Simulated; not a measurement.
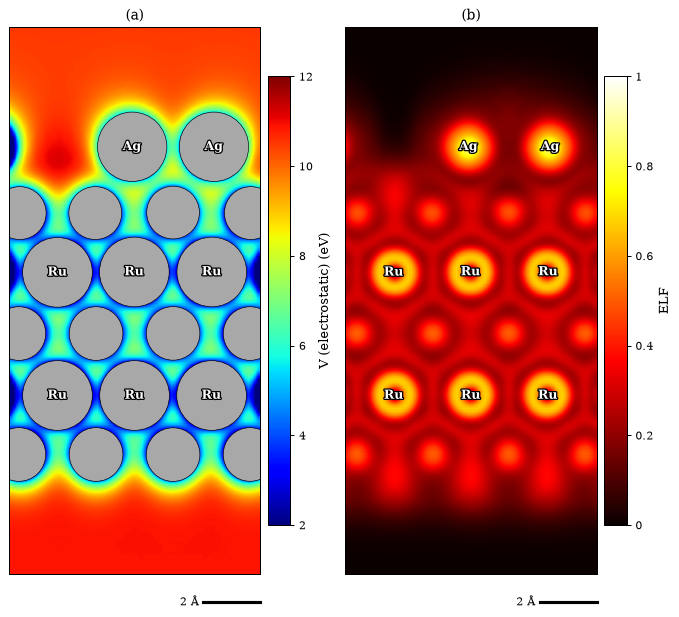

*AgRu15 (slab). (a) electrostatic potential energy of an electron; (b) ELF on the (100) plane of the calculation cell, a cut from vacuum to vacuum. Grey discs cover the atomic cores in the potential map.*

Computed without spin polarisation.

All numbers below come from an electronic-structure code, DFT PBE, scalar-relativistic, plane waves, PAW.

Core electrons are frozen (PAW), and the valence fields are smoothed inside the atomic spheres.

```
Ru Ag
1.0
     8.11800    0.00000    0.00000
     4.05900    7.03039    0.00000
     0.00000    0.00000   29.96400
Ru Ag
45 3
Direct
  0.00019 0.00019 0.35838
  0.00008 0.33329 0.35826
  0.00019 0.66628 0.35838
  0.33329 0.00008 0.35826
  0.33329 0.33329 0.35826
  0.33341 0.66663 0.35835
  0.66628 0.00019 0.35838
  0.66663 0.33341 0.35835
  0.66663 0.66663 0.35835
  0.11115 0.11115 0.42750
  0.11115 0.44437 0.42750
  0.11110 0.77778 0.42751
  0.44437 0.11115 0.42750
  0.44437 0.44437 0.42765
  0.44437 0.77793 0.42765
  0.77778 0.11110 0.42751
  0.77793 0.44437 0.42765
  0.77778 0.77778 0.42751
  0.00016 0.00016 0.50011
  0.00003 0.33332 0.50029
  0.00016 0.66635 0.50011
  0.33332 0.00003 0.50029
  0.33332 0.33332 0.50029
  0.33400 0.66633 0.49998
  0.66635 0.00016 0.50011
  0.66633 0.33400 0.49998
  0.66633 0.66633 0.49998
  0.11050 0.11050 0.57227
  0.11050 0.44566 0.57227
  0.11173 0.77747 0.57182
  0.44566 0.11050 0.57227
  0.44475 0.44475 0.57322
  0.44475 0.77717 0.57322
  0.77747 0.11173 0.57182
  0.77717 0.44475 0.57322
  0.77747 0.77747 0.57182
  0.99788 0.99788 0.64128
  0.99752 0.33457 0.64191
  0.99788 0.67090 0.64128
  0.33457 0.99752 0.64191
  0.33457 0.33457 0.64191
  0.33328 0.66669 0.64213
  0.67090 0.99788 0.64128
  0.66669 0.33328 0.64213
  0.66669 0.66669 0.64213
  0.10432 0.10432 0.71901
  0.45803 0.10432 0.71901
  0.10432 0.45803 0.71901
```

### Describe what can be read from this map.

- The section cuts through Ru and Ag sites.
- Atoms just off the plane (Ru, 0.8 Å away) can leave unmarked features too.
- Ag–Ag (2.87 Å): the ELF is about 0.15 at the midpoint; no shared electron pair shows on this line.
- Ru–Ru (2.71 Å): the ELF is about 0.30 at the midpoint.
- The features right at Ru and Ag lie inside the PAW spheres, where the map follows smoothed inner orbitals and isn't to be read closely.

Timing: the PBE relaxation behind this (48 atoms in its input) needed 3.5 min of wall time on 8 threads of Intel Xeon 6975P-C (Granite Rapids), with a peak memory of 16 GiB. Launch command: `dft run input.yaml --threads 8 --pin off --max-ram 20480MiB --backend cpu --events-out ev --progress --plain --runs-dir out`. The host was shared, and the program was a development build.
